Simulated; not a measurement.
**BCl2F: molecular dynamics (part 1 of 3)**

BCl2F, computed with RKS r2SCAN-D4/def2-SVP.

It belongs to a series of runs on one base structure; here: dynamics from the start. Figures and captions count atoms from 1; the log counts them from 0 in places.

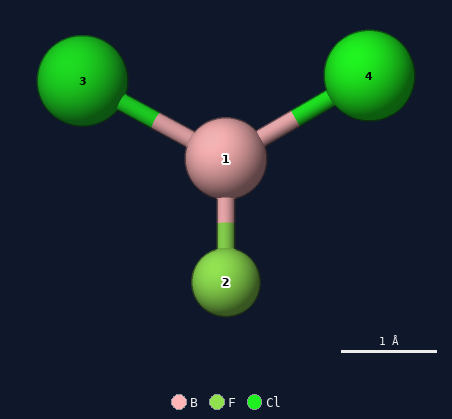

Fig. 1: The structure as given in the input (ball-and-stick view, seen on its broad side; atoms are numbered from 1 in the order of the input).

**Results in brief**

```csv
quantity,value
outcome,finished
mean temperature over the second half,178 K
trajectory,"100 steps, 200 fs"
ensemble,nvt_langevin
temperature in the input,300.0 K
time step,2.0 fs
potential energy (last step),−28428.8148 eV
mean-field energy (last step),−28428.7940 eV
largest force (length of the vector) (last step),0.817 eV/Å
hardware,"1 thread of AMD EPYC (Zen 3), 32 GiB of memory available, shared host"
wall time,3.2 min
peak memory,0.13 GiB
```

**Remarks**

So short a trajectory is not equilibrated. The logged temperature at the start can lie below the typed one, since it is counted over all degrees of freedom. The temperature stays far from the 300 K of the thermostat over the second half: the run isn't equilibrated.

**The input**
```yaml
crystal:
  periodic: [false, false, false]
  atoms:
    - { symbol: B, position_ang: [0.0, 0.0, -0.03679] }
    - { symbol: F, position_ang: [0.0, 0.0, 1.277348] }
    - { symbol: Cl, position_ang: [1.524885, 0.0, -0.890279] }
    - { symbol: Cl, position_ang: [-1.524885, 0.0, -0.890279] }
basis:
  gaussian: { orbitals: def2-SVP }
hamiltonian:
  xc: r2scan
  dispersion: d4
md:
  timestep: 2.0
  n_steps: 100
  ensemble: nvt_langevin
  temperature: 300.0
  initial_velocities: maxwell_boltzmann
  seed: 520160
  friction: 0.005
```

Run as:
```bash
dft run input.yaml --threads 1 --pin off --max-ram 2048MiB --backend cpu --events-out ev --progress --plain --runs-dir out
```

**The program's output**
```
Engine: dft, x86_64-unknown-linux-gnu
Functional definition: r2SCAN
  parameter k0 = 0.174
  parameter k1 = 0.065
  parameter a1 = 4.9479
  exchange = r2scan_x(k0 = k0, k1 = k1, a1 = a1)
  correlation = r2scan_c
692 factors; their error is unknown
mean field evaluation 1: about -28427.8886 eV, gradient 2.5e1 eV
mean field evaluation 2: about -28425.8860 eV, gradient 4.4e1 eV
mean field evaluation 4: about -28428.8560 eV, gradient 5.4e-1 eV
mean field evaluation 8: about -28428.8201 eV, gradient 1.3e-2 eV
mean field -28428.82014840 eV, -1044.7398707074 hartree, gradient 5.0e-6 eV, S^2 0.000000; 0 other end points of the search recorded, 0 dependent functions left out
the calculation of the forces begins
reference -28428.82015438 eV, -1044.7398709270 hartree; 24, 24 occupied and 40, 40 virtual orbitals, 692 factors
md step     0: t =     0.00 fs  T =   225.0 K  F+E_penalty+E_count = -28428.84095547 eV  E_kin = 0.116334 eV  (27 SCF iters)
these checks for a lower state are left out or cut short: starts, cluster_reference, orbital_swaps, neighbouring_geometries, increment
692 factors; their error is unknown
mean field evaluation 16: about -28428.8528 eV, gradient 9.1e-1 eV
mean field -28428.81807641 eV, -1044.7397945631 hartree, gradient 1.1e-5 eV, S^2 0.000000; 0 other end points of the search recorded, 0 dependent functions left out
the calculation of the forces begins
reference -28428.81808239 eV, -1044.7397947829 hartree; 24, 24 occupied and 40, 40 virtual orbitals, 692 factors
md step     1: t =     2.00 fs  T =   220.0 K  F+E_penalty+E_count = -28428.83887564 eV  E_kin = 0.113729 eV  (29 SCF iters)
[... from here on the SCF iterations and repeated set-up lines of each step are left out, up to the last step ...]
md step     2: t =     4.00 fs  T =   213.7 K  F+E_penalty+E_count = -28428.83355125 eV  E_kin = 0.110498 eV  (29 SCF iters)
md step     3: t =     6.00 fs  T =   203.5 K  F+E_penalty+E_count = -28428.82567855 eV  E_kin = 0.105221 eV  (29 SCF iters)
md step     4: t =     8.00 fs  T =   168.6 K  F+E_penalty+E_count = -28428.81607141 eV  E_kin = 0.087192 eV  (29 SCF iters)
md step     5: t =    10.00 fs  T =   135.0 K  F+E_penalty+E_count = -28428.80619417 eV  E_kin = 0.069798 eV  (30 SCF iters)
md step     6: t =    12.00 fs  T =   126.1 K  F+E_penalty+E_count = -28428.79821087 eV  E_kin = 0.065196 eV  (30 SCF iters)
md step     7: t =    14.00 fs  T =   110.0 K  F+E_penalty+E_count = -28428.79278561 eV  E_kin = 0.056872 eV  (29 SCF iters)
md step     8: t =    16.00 fs  T =    86.0 K  F+E_penalty+E_count = -28428.78979392 eV  E_kin = 0.044458 eV  (29 SCF iters)
md step     9: t =    18.00 fs  T =    63.5 K  F+E_penalty+E_count = -28428.78737772 eV  E_kin = 0.032822 eV  (29 SCF iters)
md step    10: t =    20.00 fs  T =    64.2 K  F+E_penalty+E_count = -28428.78419187 eV  E_kin = 0.033218 eV  (30 SCF iters)
md step    11: t =    22.00 fs  T =    75.9 K  F+E_penalty+E_count = -28428.78109202 eV  E_kin = 0.039236 eV  (29 SCF iters)
md step    12: t =    24.00 fs  T =    71.7 K  F+E_penalty+E_count = -28428.78069157 eV  E_kin = 0.037076 eV  (31 SCF iters)
md step    13: t =    26.00 fs  T =    76.4 K  F+E_penalty+E_count = -28428.78341541 eV  E_kin = 0.039500 eV  (29 SCF iters)
md step    14: t =    28.00 fs  T =    80.0 K  F+E_penalty+E_count = -28428.78836175 eV  E_kin = 0.041371 eV  (30 SCF iters)
md step    15: t =    30.00 fs  T =    93.4 K  F+E_penalty+E_count = -28428.79496805 eV  E_kin = 0.048289 eV  (30 SCF iters)
md step    16: t =    32.00 fs  T =    94.5 K  F+E_penalty+E_count = -28428.80156716 eV  E_kin = 0.048840 eV  (30 SCF iters)
md step    17: t =    34.00 fs  T =   103.2 K  F+E_penalty+E_count = -28428.80758334 eV  E_kin = 0.053383 eV  (30 SCF iters)
md step    18: t =    36.00 fs  T =   123.6 K  F+E_penalty+E_count = -28428.81218094 eV  E_kin = 0.063919 eV  (26 SCF iters)
md step    19: t =    38.00 fs  T =   146.3 K  F+E_penalty+E_count = -28428.81451934 eV  E_kin = 0.075634 eV  (29 SCF iters)
md step    20: t =    40.00 fs  T =   165.0 K  F+E_penalty+E_count = -28428.81584769 eV  E_kin = 0.085314 eV  (30 SCF iters)
md step    21: t =    42.00 fs  T =   186.9 K  F+E_penalty+E_count = -28428.81871202 eV  E_kin = 0.096657 eV  (29 SCF iters)
md step    22: t =    44.00 fs  T =   160.2 K  F+E_penalty+E_count = -28428.82375179 eV  E_kin = 0.082833 eV  (28 SCF iters)
md step    23: t =    46.00 fs  T =   162.9 K  F+E_penalty+E_count = -28428.82845608 eV  E_kin = 0.084201 eV  (29 SCF iters)
md step    24: t =    48.00 fs  T =   180.8 K  F+E_penalty+E_count = -28428.83110211 eV  E_kin = 0.093469 eV  (28 SCF iters)
md step    25: t =    50.00 fs  T =   175.4 K  F+E_penalty+E_count = -28428.83151338 eV  E_kin = 0.090674 eV  (28 SCF iters)
md step    26: t =    52.00 fs  T =   187.8 K  F+E_penalty+E_count = -28428.82965318 eV  E_kin = 0.097123 eV  (28 SCF iters)
md step    27: t =    54.00 fs  T =   168.6 K  F+E_penalty+E_count = -28428.82530881 eV  E_kin = 0.087164 eV  (28 SCF iters)
md step    28: t =    56.00 fs  T =   134.1 K  F+E_penalty+E_count = -28428.81886058 eV  E_kin = 0.069314 eV  (28 SCF iters)
md step    29: t =    58.00 fs  T =   102.5 K  F+E_penalty+E_count = -28428.80983393 eV  E_kin = 0.053001 eV  (29 SCF iters)
md step    30: t =    60.00 fs  T =   106.8 K  F+E_penalty+E_count = -28428.79883340 eV  E_kin = 0.055240 eV  (29 SCF iters)
md step    31: t =    62.00 fs  T =    98.3 K  F+E_penalty+E_count = -28428.78815739 eV  E_kin = 0.050803 eV  (29 SCF iters)
md step    32: t =    64.00 fs  T =    85.0 K  F+E_penalty+E_count = -28428.78086571 eV  E_kin = 0.043935 eV  (30 SCF iters)
md step    33: t =    66.00 fs  T =    67.8 K  F+E_penalty+E_count = -28428.77783517 eV  E_kin = 0.035080 eV  (29 SCF iters)
md step    34: t =    68.00 fs  T =    84.9 K  F+E_penalty+E_count = -28428.77831918 eV  E_kin = 0.043895 eV  (30 SCF iters)
md step    35: t =    70.00 fs  T =    91.2 K  F+E_penalty+E_count = -28428.77846687 eV  E_kin = 0.047134 eV  (30 SCF iters)
md step    36: t =    72.00 fs  T =    84.8 K  F+E_penalty+E_count = -28428.77578407 eV  E_kin = 0.043830 eV  (26 SCF iters)
md step    37: t =    74.00 fs  T =    69.7 K  F+E_penalty+E_count = -28428.77278500 eV  E_kin = 0.036046 eV  (28 SCF iters)
md step    38: t =    76.00 fs  T =    80.9 K  F+E_penalty+E_count = -28428.77158933 eV  E_kin = 0.041809 eV  (29 SCF iters)
md step    39: t =    78.00 fs  T =   101.3 K  F+E_penalty+E_count = -28428.77368291 eV  E_kin = 0.052370 eV  (30 SCF iters)
md step    40: t =    80.00 fs  T =   129.3 K  F+E_penalty+E_count = -28428.77946492 eV  E_kin = 0.066856 eV  (30 SCF iters)
md step    41: t =    82.00 fs  T =   148.0 K  F+E_penalty+E_count = -28428.78694179 eV  E_kin = 0.076522 eV  (30 SCF iters)
md step    42: t =    84.00 fs  T =   169.6 K  F+E_penalty+E_count = -28428.79333072 eV  E_kin = 0.087671 eV  (29 SCF iters)
md step    43: t =    86.00 fs  T =   191.9 K  F+E_penalty+E_count = -28428.79802538 eV  E_kin = 0.099232 eV  (28 SCF iters)
md step    44: t =    88.00 fs  T =   210.6 K  F+E_penalty+E_count = -28428.80167682 eV  E_kin = 0.108876 eV  (30 SCF iters)
md step    45: t =    90.00 fs  T =   215.7 K  F+E_penalty+E_count = -28428.80201108 eV  E_kin = 0.111524 eV  (28 SCF iters)
md step    46: t =    92.00 fs  T =   176.3 K  F+E_penalty+E_count = -28428.79971078 eV  E_kin = 0.091141 eV  (30 SCF iters)
md step    47: t =    94.00 fs  T =   171.8 K  F+E_penalty+E_count = -28428.79784380 eV  E_kin = 0.088832 eV  (29 SCF iters)
md step    48: t =    96.00 fs  T =   158.7 K  F+E_penalty+E_count = -28428.79830162 eV  E_kin = 0.082045 eV  (28 SCF iters)
md step    49: t =    98.00 fs  T =   136.0 K  F+E_penalty+E_count = -28428.80253630 eV  E_kin = 0.070336 eV  (28 SCF iters)
md step    50: t =   100.00 fs  T =   167.3 K  F+E_penalty+E_count = -28428.80942652 eV  E_kin = 0.086512 eV  (29 SCF iters)
md step    51: t =   102.00 fs  T =   181.8 K  F+E_penalty+E_count = -28428.81467581 eV  E_kin = 0.094013 eV  (28 SCF iters)
md step    52: t =   104.00 fs  T =   191.3 K  F+E_penalty+E_count = -28428.81646542 eV  E_kin = 0.098897 eV  (28 SCF iters)
md step    53: t =   106.00 fs  T =   187.1 K  F+E_penalty+E_count = -28428.81466764 eV  E_kin = 0.096733 eV  (29 SCF iters)
md step    54: t =   108.00 fs  T =   215.2 K  F+E_penalty+E_count = -28428.81167370 eV  E_kin = 0.111290 eV  (28 SCF iters)
md step    55: t =   110.00 fs  T =   238.6 K  F+E_penalty+E_count = -28428.80749847 eV  E_kin = 0.123365 eV  (26 SCF iters)
md step    56: t =   112.00 fs  T =   261.2 K  F+E_penalty+E_count = -28428.80017634 eV  E_kin = 0.135026 eV  (29 SCF iters)
md step    57: t =   114.00 fs  T =   211.4 K  F+E_penalty+E_count = -28428.78986213 eV  E_kin = 0.109315 eV  (28 SCF iters)
md step    58: t =   116.00 fs  T =   198.1 K  F+E_penalty+E_count = -28428.77881847 eV  E_kin = 0.102410 eV  (29 SCF iters)
md step    59: t =   118.00 fs  T =   199.4 K  F+E_penalty+E_count = -28428.76768068 eV  E_kin = 0.103086 eV  (29 SCF iters)
md step    60: t =   120.00 fs  T =   175.3 K  F+E_penalty+E_count = -28428.75589316 eV  E_kin = 0.090632 eV  (28 SCF iters)
md step    61: t =   122.00 fs  T =   179.6 K  F+E_penalty+E_count = -28428.74470463 eV  E_kin = 0.092850 eV  (29 SCF iters)
md step    62: t =   124.00 fs  T =   156.0 K  F+E_penalty+E_count = -28428.73610548 eV  E_kin = 0.080642 eV  (29 SCF iters)
md step    63: t =   126.00 fs  T =   159.7 K  F+E_penalty+E_count = -28428.73223941 eV  E_kin = 0.082566 eV  (30 SCF iters)
md step    64: t =   128.00 fs  T =   149.7 K  F+E_penalty+E_count = -28428.73401253 eV  E_kin = 0.077426 eV  (29 SCF iters)
md step    65: t =   130.00 fs  T =   160.6 K  F+E_penalty+E_count = -28428.74582389 eV  E_kin = 0.083040 eV  (30 SCF iters)
md step    66: t =   132.00 fs  T =   203.5 K  F+E_penalty+E_count = -28428.76649556 eV  E_kin = 0.105215 eV  (30 SCF iters)
md step    67: t =   134.00 fs  T =   237.1 K  F+E_penalty+E_count = -28428.78890748 eV  E_kin = 0.122603 eV  (30 SCF iters)
md step    68: t =   136.00 fs  T =   224.8 K  F+E_penalty+E_count = -28428.80718151 eV  E_kin = 0.116221 eV  (29 SCF iters)
md step    69: t =   138.00 fs  T =   249.7 K  F+E_penalty+E_count = -28428.81914208 eV  E_kin = 0.129113 eV  (29 SCF iters)
md step    70: t =   140.00 fs  T =   255.3 K  F+E_penalty+E_count = -28428.82388778 eV  E_kin = 0.131982 eV  (29 SCF iters)
md step    71: t =   142.00 fs  T =   223.4 K  F+E_penalty+E_count = -28428.82266709 eV  E_kin = 0.115531 eV  (29 SCF iters)
md step    72: t =   144.00 fs  T =   213.0 K  F+E_penalty+E_count = -28428.81850368 eV  E_kin = 0.110139 eV  (29 SCF iters)
md step    73: t =   146.00 fs  T =   204.2 K  F+E_penalty+E_count = -28428.81332828 eV  E_kin = 0.105565 eV  (25 SCF iters)
md step    74: t =   148.00 fs  T =   190.5 K  F+E_penalty+E_count = -28428.80649907 eV  E_kin = 0.098498 eV  (28 SCF iters)
md step    75: t =   150.00 fs  T =   165.6 K  F+E_penalty+E_count = -28428.79887156 eV  E_kin = 0.085612 eV  (28 SCF iters)
md step    76: t =   152.00 fs  T =   140.3 K  F+E_penalty+E_count = -28428.78985698 eV  E_kin = 0.072554 eV  (29 SCF iters)
md step    77: t =   154.00 fs  T =   123.4 K  F+E_penalty+E_count = -28428.77832806 eV  E_kin = 0.063805 eV  (28 SCF iters)
md step    78: t =   156.00 fs  T =   131.2 K  F+E_penalty+E_count = -28428.76591114 eV  E_kin = 0.067855 eV  (28 SCF iters)
md step    79: t =   158.00 fs  T =   109.4 K  F+E_penalty+E_count = -28428.75288452 eV  E_kin = 0.056572 eV  (28 SCF iters)
md step    80: t =   160.00 fs  T =   102.3 K  F+E_penalty+E_count = -28428.74382420 eV  E_kin = 0.052892 eV  (29 SCF iters)
md step    81: t =   162.00 fs  T =   104.1 K  F+E_penalty+E_count = -28428.74467542 eV  E_kin = 0.053824 eV  (29 SCF iters)
md step    82: t =   164.00 fs  T =    96.8 K  F+E_penalty+E_count = -28428.75286343 eV  E_kin = 0.050039 eV  (29 SCF iters)
md step    83: t =   166.00 fs  T =   114.4 K  F+E_penalty+E_count = -28428.76469705 eV  E_kin = 0.059134 eV  (29 SCF iters)
md step    84: t =   168.00 fs  T =   141.1 K  F+E_penalty+E_count = -28428.77860683 eV  E_kin = 0.072952 eV  (29 SCF iters)
md step    85: t =   170.00 fs  T =   158.7 K  F+E_penalty+E_count = -28428.78889182 eV  E_kin = 0.082064 eV  (28 SCF iters)
md step    86: t =   172.00 fs  T =   164.2 K  F+E_penalty+E_count = -28428.79555198 eV  E_kin = 0.084915 eV  (28 SCF iters)
md step    87: t =   174.00 fs  T =   166.4 K  F+E_penalty+E_count = -28428.80065433 eV  E_kin = 0.086037 eV  (28 SCF iters)
md step    88: t =   176.00 fs  T =   180.0 K  F+E_penalty+E_count = -28428.80431022 eV  E_kin = 0.093092 eV  (29 SCF iters)
md step    89: t =   178.00 fs  T =   173.5 K  F+E_penalty+E_count = -28428.80704673 eV  E_kin = 0.089694 eV  (29 SCF iters)
md step    90: t =   180.00 fs  T =   172.2 K  F+E_penalty+E_count = -28428.80952191 eV  E_kin = 0.089029 eV  (29 SCF iters)
md step    91: t =   182.00 fs  T =   196.2 K  F+E_penalty+E_count = -28428.81028206 eV  E_kin = 0.101451 eV  (26 SCF iters)
md step    92: t =   184.00 fs  T =   207.6 K  F+E_penalty+E_count = -28428.80656138 eV  E_kin = 0.107352 eV  (29 SCF iters)
md step    93: t =   186.00 fs  T =   166.9 K  F+E_penalty+E_count = -28428.80020762 eV  E_kin = 0.086290 eV  (29 SCF iters)
md step    94: t =   188.00 fs  T =   159.9 K  F+E_penalty+E_count = -28428.79470072 eV  E_kin = 0.082658 eV  (29 SCF iters)
md step    95: t =   190.00 fs  T =   149.3 K  F+E_penalty+E_count = -28428.79299701 eV  E_kin = 0.077179 eV  (29 SCF iters)
md step    96: t =   192.00 fs  T =   153.7 K  F+E_penalty+E_count = -28428.79576178 eV  E_kin = 0.079489 eV  (29 SCF iters)
md step    97: t =   194.00 fs  T =   163.1 K  F+E_penalty+E_count = -28428.80142020 eV  E_kin = 0.084353 eV  (29 SCF iters)
md step    98: t =   196.00 fs  T =   180.2 K  F+E_penalty+E_count = -28428.80898456 eV  E_kin = 0.093145 eV  (29 SCF iters)
md step    99: t =   198.00 fs  T =   204.6 K  F+E_penalty+E_count = -28428.81433789 eV  E_kin = 0.105771 eV  (29 SCF iters)
these checks for a lower state are left out or cut short: starts, cluster_reference, orbital_swaps, neighbouring_geometries, increment
692 factors; their error is unknown
mean field -28428.79397172 eV, -1044.7389087322 hartree, gradient 1.1e-5 eV, S^2 0.000000; 0 other end points of the search recorded, 0 dependent functions left out
the calculation of the forces begins
reference -28428.79397771 eV, -1044.7389089523 hartree; 24, 24 occupied and 40, 40 virtual orbitals, 692 factors
692 factors; their error is unknown
mean field evaluation 800: about -28428.8311 eV, gradient 2.7e-1 eV
mean field -28428.79397172 eV, -1044.7389087322 hartree, gradient 1.1e-5 eV, S^2 0.000000; 1 other end points of the search recorded, 0 dependent functions left out
the calculation of the forces begins
reference -28428.79397771 eV, -1044.7389089523 hartree; 24, 24 occupied and 40, 40 virtual orbitals, 692 factors
md step   100: t =   200.00 fs  T =   209.9 K  F+E_penalty+E_count = -28428.81474650 eV  E_kin = 0.108502 eV  (26 SCF iters)
```

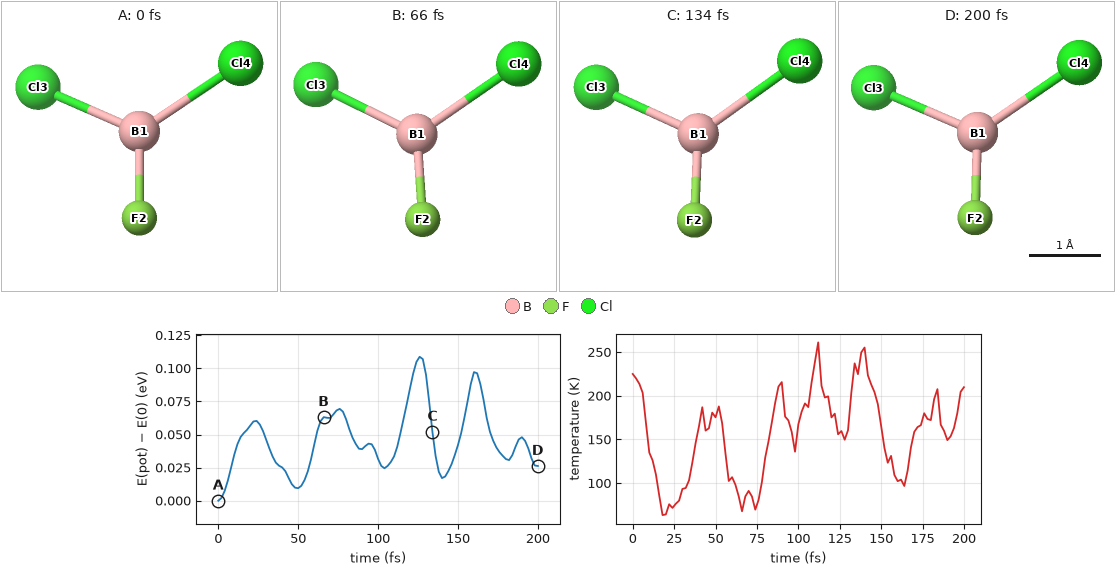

Fig. 2: Frames of the molecular dynamics (ball-and-stick, seen at a tilt) above the curves, on which the letters mark them. The trajectory kept here has 101 frames over 200 fs. The temperature starts at 225 K, ranges from 63 to 261 K and averages 178 K over the second half. The potential energy ends 0.026 eV above its first value. After an unweighted best fit of the last frame on the first, the root-mean-square displacement is 0.03 Å.

```
Total energy: -28428.81475249 eV, -1044.7396724112 hartree
Atom 0 at     0.201698    -0.022957    -0.307092 Å, force    -0.058775    -0.490917    -0.650887 eV/Å
Atom 1 at     0.382735     0.085912     0.981656 Å, force    -0.106218     0.195544     0.256118 eV/Å
Atom 2 at     1.617502    -0.365760    -1.312468 Å, force    -0.458074     0.206189     0.164913 eV/Å
Atom 3 at    -1.436699     0.034406    -0.981808 Å, force     0.623067     0.089184     0.229856 eV/Å
Dipole moment:    -0.009006     0.020116    -0.014105 e Å
```

**Trajectory as extended XYZ (Å, eV, eV/Å), 101 frames, from step=0 to step=100**
```
4
Properties=species:S:1:pos:R:3:forces:R:3 step=0 time_fs=0.0 energy=-28428.84095 temperature=225.0
B     0.0000    0.0000   -0.0368    0.0000   0.0000   0.0016
F     0.0000    0.0000    1.2773    0.0000   0.0000  -0.0003
Cl    1.5249    0.0000   -0.8903    0.0000   0.0000  -0.0007
Cl   -1.5249    0.0000   -0.8903    0.0000   0.0000  -0.0007
4
Properties=species:S:1:pos:R:3:forces:R:3 step=1 time_fs=2.0 energy=-28428.83888 temperature=220.0
B    -0.0040    0.0018   -0.0362    0.0804  -0.0262  -0.2113
F     0.0127   -0.0032    1.2747   -0.1108   0.0103   0.1201
Cl    1.5281   -0.0044   -0.8875   -0.1142   0.0085  -0.0112
Cl   -1.5339    0.0053   -0.8921    0.1446   0.0075   0.1024
4
Properties=species:S:1:pos:R:3:forces:R:3 step=2 time_fs=4.0 energy=-28428.83355 temperature=213.7
B    -0.0080    0.0035   -0.0378    0.1741  -0.0525  -0.2764
F     0.0256   -0.0067    1.2726   -0.2223   0.0209   0.1177
Cl    1.5315   -0.0088   -0.8852   -0.2187   0.0177  -0.0309
Cl   -1.5424    0.0105   -0.8943    0.2668   0.0138   0.1896
4
Properties=species:S:1:pos:R:3:forces:R:3 step=3 time_fs=6.0 energy=-28428.82568 temperature=203.5
B    -0.0121    0.0039   -0.0415    0.3019  -0.0700  -0.2353
F     0.0386   -0.0105    1.2702   -0.3318   0.0290   0.0362
Cl    1.5356   -0.0131   -0.8839   -0.3258   0.0247  -0.0520
Cl   -1.5501    0.0155   -0.8960    0.3558   0.0164   0.2511
```
